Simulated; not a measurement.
Geometry relaxation, with input and output: BPNH7 (part 2 of 2)

Continued. System: BPNH7. Method: RKS B3LYP/def2-SVP. It belongs to a series of runs on one base structure; here: end point B relaxed.

Geometry of the input (Å):
```
B  -0.0503  0.5660  -0.3571
N  -0.1445  -0.1592  2.2797
H  -0.8334  -0.5883  2.9040
H  0.7798  -0.2569  2.7059
H  1.0968  0.2133  -0.4424
H  -0.9365  -0.0910  -0.8376
P  -0.4189  2.3832  0.0775
H  -1.6557  2.2992  0.7770
H  0.4211  2.6349  1.2004
H  -0.3490  0.8571  2.2190
```

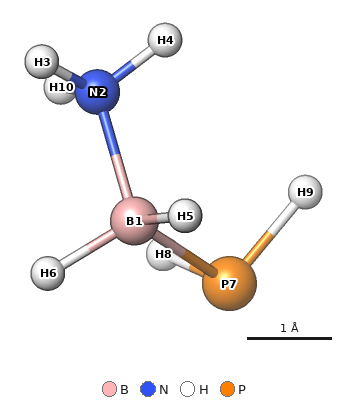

The geometry at step 12 of the log (ball-and-stick view, seen at a tilt; atoms are numbered from 1 in the order of the input).

**Trajectory as extended XYZ, continued**
```
10
Properties=species:S:1:pos:R:3:forces:R:3 step=5 energy=-11565.52076
B    -0.0704    0.4268    0.2071    0.0359  -0.2134   0.6935
N    -0.1392    0.0443    1.9068    0.2175  -0.1446   0.2380
H    -0.8031   -0.6728    2.2310   -0.0882   0.1719  -0.3847
H     0.7689   -0.2756    2.2663    0.0044   0.0811  -0.2639
H     1.0721    0.1319   -0.0894   -0.0201   0.0004  -0.1028
H    -0.9287   -0.2464   -0.3236   -0.0152  -0.0462  -0.0179
P    -0.4104    2.3532    0.0223    0.0507  -0.0365  -0.2891
H    -1.6384    2.4056    0.7541   -0.0520   0.0924   0.1246
H     0.4038    2.7934    1.1164   -0.0218   0.1126   0.0861
H    -0.3451    0.8978    2.4356   -0.1112  -0.0178  -0.0838
10
Properties=species:S:1:pos:R:3:forces:R:3 step=6 energy=-11565.24774 accepted=F
B    -0.0625    0.3734    0.3773    0.2054   0.8802  -3.5794
N    -0.1234    0.0632    1.8157   -0.3266  -0.6387   4.1581
H    -0.8084   -0.6757    2.0429    0.1806   0.2842  -0.0007
H     0.7780   -0.2646    2.1783   -0.0309   0.0361   0.0818
H     1.0631    0.0922   -0.0218   -0.1222   0.0643  -0.1261
H    -0.9162   -0.3018   -0.1722   -0.0052   0.0926  -0.2642
P    -0.4081    2.3191    0.0290   -0.0029  -0.0756   0.0189
H    -1.6168    2.4711    0.8000   -0.0115  -0.0671  -0.0555
H     0.3789    2.8799    1.1035    0.0526  -0.0765  -0.0919
H    -0.3753    0.9015    2.3740    0.0607  -0.4996  -0.1411
10
Properties=species:S:1:pos:R:3:forces:R:3 step=7 energy=-11565.58133
B    -0.0635    0.4103    0.2758    0.0403   0.1213   0.0029
N    -0.1255    0.0387    1.9173   -0.0178  -0.0846   0.0543
H    -0.8074   -0.6941    2.1435    0.0152   0.0895  -0.1281
H     0.7782   -0.2886    2.2676    0.0681   0.0065  -0.0720
H     1.0620    0.1287   -0.1065   -0.0447  -0.0219   0.1279
H    -0.9199   -0.2561   -0.2753   -0.0323  -0.0404   0.0818
P    -0.4107    2.3409   -0.0053   -0.0067  -0.0840   0.1307
H    -1.6222    2.4556    0.7616   -0.0129   0.0145  -0.0318
H     0.3898    2.8585    1.0746    0.0244   0.0269  -0.0654
H    -0.3714    0.8644    2.4732   -0.0337  -0.0279  -0.1003
10
Properties=species:S:1:pos:R:3:forces:R:3 step=8 energy=-11565.59253
B    -0.0715    0.4238    0.2971    0.0355  -0.1069  -0.0126
N    -0.1243    0.0152    1.9196   -0.0682   0.0426   0.0894
H    -0.7569   -0.7707    2.1037    0.0523   0.0723  -0.0714
H     0.7974   -0.2467    2.2785    0.0139   0.0321  -0.0433
H     1.0486    0.1206   -0.0767   -0.0158  -0.0080  -0.0091
H    -0.9437   -0.2391   -0.2343   -0.0088  -0.0152  -0.0203
P    -0.4070    2.3405   -0.0145    0.0072   0.0077   0.0850
H    -1.6063    2.5004    0.7617   -0.0056  -0.0012   0.0012
H     0.4239    2.9036    1.0156    0.0148   0.0082  -0.0208
H    -0.4508    0.8107    2.4758   -0.0252  -0.0317   0.0019
10
Properties=species:S:1:pos:R:3:forces:R:3 step=9 energy=-11565.60810
B    -0.0838    0.4152    0.2980    0.0025  -0.0445   0.0293
N    -0.1369    0.0195    1.9172   -0.0336   0.0273   0.0644
H    -0.6637   -0.8469    2.0720    0.0917   0.0606  -0.0027
H     0.8044   -0.1113    2.3009   -0.0910   0.0462  -0.0131
H     1.0259    0.0900   -0.0834    0.0147  -0.0189  -0.0178
H    -0.9705   -0.2341   -0.2272   -0.0262   0.0098  -0.0060
P    -0.3942    2.3361   -0.0027    0.0071   0.0736  -0.0111
H    -1.5649    2.5193    0.8132    0.0197  -0.0090   0.0060
H     0.4852    2.9057    0.9827   -0.0087  -0.0369  -0.0038
H    -0.5921    0.7648    2.4559    0.0238  -0.1083  -0.0453
10
Properties=species:S:1:pos:R:3:forces:R:3 step=10 energy=-11565.61846
B    -0.1010    0.4088    0.2933   -0.0696  -0.0413   0.1132
N    -0.1511    0.0271    1.9131   -0.0316  -0.1630   0.3115
H    -0.5222   -0.9366    2.0460    0.3326   0.6537   0.0255
H     0.7989    0.0810    2.3294   -0.6597  -0.0177  -0.1532
H     0.9931    0.0449   -0.0954    0.0327  -0.0165  -0.0329
H    -1.0160   -0.2171   -0.2144   -0.0191   0.0226  -0.0034
P    -0.3704    2.3384    0.0061    0.0329   0.0875   0.0049
H    -1.5097    2.5399    0.8650    0.0447  -0.0110  -0.0165
H     0.5562    2.8785    0.9667   -0.0343  -0.0401  -0.0180
H    -0.7687    0.6933    2.4169    0.3715  -0.4742  -0.2313
10
Properties=species:S:1:pos:R:3:forces:R:3 step=11 energy=-11565.67025
B    -0.1296    0.4013    0.2968   -0.0072   0.0289  -0.0388
N    -0.1579    0.0291    1.9011    0.0081  -0.0634   0.0239
H    -0.3270   -0.9723    2.0562    0.0351   0.1006  -0.0138
H     0.7316    0.2682    2.3498   -0.0626   0.0378   0.0005
H     0.9430   -0.0023   -0.1192    0.0020  -0.0147   0.0044
H    -1.0787   -0.1835   -0.1962   -0.0229  -0.0044   0.0093
P    -0.3225    2.3472    0.0118    0.0133  -0.0600  -0.0683
H    -1.4604    2.5802    0.8564   -0.0276   0.0205   0.0364
H     0.6063    2.8344    0.9903    0.0461   0.0188   0.0495
H    -0.8955    0.5560    2.3796    0.0157  -0.0642  -0.0032
10
Properties=species:S:1:pos:R:3:forces:R:3 step=12 energy=-11565.68489
B    -0.1511    0.3994    0.2947   -0.0030  -0.0030   0.0211
N    -0.1673    0.0277    1.8997   -0.0026   0.0128  -0.0357
H    -0.1845   -0.9857    2.0524    0.0131  -0.0036  -0.0004
H     0.6596    0.4030    2.3724   -0.0086   0.0152   0.0011
H     0.9121   -0.0221   -0.1288    0.0017  -0.0076   0.0053
H    -1.1149   -0.1734   -0.1852   -0.0048  -0.0019   0.0081
P    -0.3007    2.3465    0.0109   -0.0030   0.0133   0.0063
H    -1.4166    2.6225    0.8760    0.0099  -0.0030   0.0002
H     0.6614    2.8099    0.9745    0.0028  -0.0117  -0.0020
H    -0.9887    0.4303    2.3601   -0.0054  -0.0106  -0.0040
10
Properties=species:S:1:pos:R:3:forces:R:3 step=13 energy=-11565.68408 accepted=F
B    -0.1515    0.3972    0.2935   -0.0065   0.0051   0.0291
N    -0.1680    0.0276    1.8967    0.0025   0.0141   0.0019
H    -0.1781   -0.9857    2.0501    0.0122  -0.0093  -0.0013
H     0.6553    0.4085    2.3708    0.0029   0.0178   0.0052
H     0.9177   -0.0198   -0.1232   -0.0508  -0.0208  -0.0191
H    -1.1227   -0.1720   -0.1789    0.0469  -0.0112  -0.0181
P    -0.3013    2.3439    0.0061    0.0117   0.0362   0.0290
H    -1.4048    2.6252    0.8817   -0.0626  -0.0130  -0.0077
H     0.6549    2.8094    0.9729    0.0612  -0.0136  -0.0163
H    -0.9921    0.4240    2.3569   -0.0175  -0.0051  -0.0028
10
Properties=species:S:1:pos:R:3:forces:R:3 step=14 energy=-11565.68526
B    -0.1517    0.3996    0.2948   -0.0030  -0.0067   0.0095
N    -0.1677    0.0286    1.8983   -0.0011   0.0059  -0.0101
H    -0.1792   -0.9850    2.0513    0.0128   0.0035  -0.0017
H     0.6566    0.4087    2.3720   -0.0096   0.0129   0.0003
H     0.9114   -0.0234   -0.1278   -0.0024  -0.0030  -0.0005
H    -1.1164   -0.1734   -0.1834   -0.0024  -0.0001   0.0015
P    -0.3004    2.3471    0.0113    0.0025   0.0041  -0.0019
H    -1.4151    2.6225    0.8775    0.0061   0.0001   0.0056
H     0.6636    2.8071    0.9744    0.0027  -0.0065   0.0013
H    -0.9917    0.4265    2.3581   -0.0055  -0.0101  -0.0039
10
Properties=species:S:1:pos:R:3:forces:R:3 step=15 energy=-11565.68420 accepted=F
B    -0.1654    0.3969    0.2933    0.0140   0.0046   0.0133
N    -0.1748    0.0300    1.8981   -0.0089  -0.0444   0.1921
H    -0.0924   -0.9864    2.0529   -0.0206   0.2628  -0.0120
H     0.6066    0.4923    2.3857   -0.2170  -0.1368  -0.1189
H     0.8921   -0.0324   -0.1372    0.0033  -0.0067   0.0163
H    -1.1360   -0.1690   -0.1823    0.0033   0.0004   0.0171
P    -0.2882    2.3459    0.0117   -0.0245   0.0312   0.0352
H    -1.3840    2.6415    0.8973    0.0176  -0.0034  -0.0183
H     0.6979    2.7890    0.9626   -0.0101  -0.0216  -0.0188
H    -1.0466    0.3504    2.3444    0.2430  -0.0862  -0.1061
10
Properties=species:S:1:pos:R:3:forces:R:3 step=16 energy=-11565.68685
B    -0.1577    0.3981    0.2936   -0.0033  -0.0037  -0.0004
N    -0.1714    0.0312    1.8963   -0.0030   0.0035  -0.0123
H    -0.1390   -0.9812    2.0514    0.0073  -0.0135   0.0060
H     0.6307    0.4495    2.3755    0.0025   0.0088   0.0054
H     0.9039   -0.0279   -0.1302   -0.0034   0.0013  -0.0008
H    -1.1247   -0.1735   -0.1818    0.0018   0.0007   0.0007
P    -0.2968    2.3468    0.0127    0.0042   0.0071   0.0051
H    -1.3999    2.6291    0.8918    0.0045  -0.0007   0.0001
H     0.6804    2.7935    0.9693   -0.0017  -0.0025  -0.0055
H    -1.0161    0.3927    2.3480   -0.0088  -0.0009   0.0018
10
Properties=species:S:1:pos:R:3:forces:R:3 step=17 energy=-11565.68711
B    -0.1631    0.3975    0.2933    0.0033  -0.0017  -0.0032
N    -0.1752    0.0312    1.8958    0.0058  -0.0367   0.0423
H    -0.1043   -0.9813    2.0528   -0.0053   0.0825  -0.0043
H     0.6074    0.4825    2.3805   -0.0426  -0.0282  -0.0196
H     0.8974   -0.0295   -0.1320   -0.0009   0.0001  -0.0008
H    -1.1313   -0.1732   -0.1807    0.0016   0.0017  -0.0013
P    -0.2941    2.3473    0.0128   -0.0034   0.0004   0.0111
H    -1.3858    2.6368    0.9038    0.0041   0.0016  -0.0037
H     0.6963    2.7863    0.9596   -0.0040  -0.0028  -0.0054
H    -1.0380    0.3606    2.3406    0.0415  -0.0168  -0.0152
10
Properties=species:S:1:pos:R:3:forces:R:3 step=18 energy=-11565.68713
B    -0.1602    0.3966    0.2921   -0.0287   0.0087   0.0139
N    -0.1759    0.0314    1.8957   -0.0054   0.0301  -0.0142
H    -0.1082   -0.9782    2.0545    0.0026  -0.0405   0.0075
H     0.6056    0.4801    2.3817    0.0063   0.0035   0.0010
H     0.9005   -0.0303   -0.1322    0.0038   0.0099  -0.0005
H    -1.1276   -0.1733   -0.1838   -0.0024  -0.0120   0.0030
P    -0.2997    2.3462    0.0145    0.0229   0.0032  -0.0182
H    -1.3849    2.6369    0.9124   -0.0035  -0.0116   0.0039
H     0.6970    2.7853    0.9532    0.0042   0.0098   0.0062
H    -1.0374    0.3635    2.3385    0.0002  -0.0012  -0.0027
10
Properties=species:S:1:pos:R:3:forces:R:3 step=19 energy=-11565.68727
B    -0.1624    0.3973    0.2930   -0.0001   0.0005  -0.0002
N    -0.1757    0.0311    1.8957    0.0002  -0.0002  -0.0005
H    -0.1070   -0.9795    2.0539    0.0000   0.0001   0.0002
H     0.6064    0.4800    2.3808   -0.0001   0.0000   0.0000
H     0.8989   -0.0281   -0.1319   -0.0003   0.0001   0.0001
H    -1.1295   -0.1744   -0.1820   -0.0002  -0.0001   0.0002
P    -0.2962    2.3470    0.0133    0.0003  -0.0005  -0.0004
H    -1.3851    2.6365    0.9074   -0.0003   0.0001  -0.0003
H     0.6968    2.7865    0.9564    0.0003   0.0003   0.0005
H    -1.0369    0.3619    2.3400    0.0002  -0.0003   0.0003
```

**Summary**

```tsv
quantity	value
outcome	converged
total energy	−11565.6875 eV
mean-field energy	−11565.6875 eV
largest force (length of the vector) at the end	0.001 eV/Å
wall time	62 s
peak memory	0.15 GiB
```

Hardware used: one thread of Arm Neoverse V1. The host was shared with other jobs. The program was a development build.
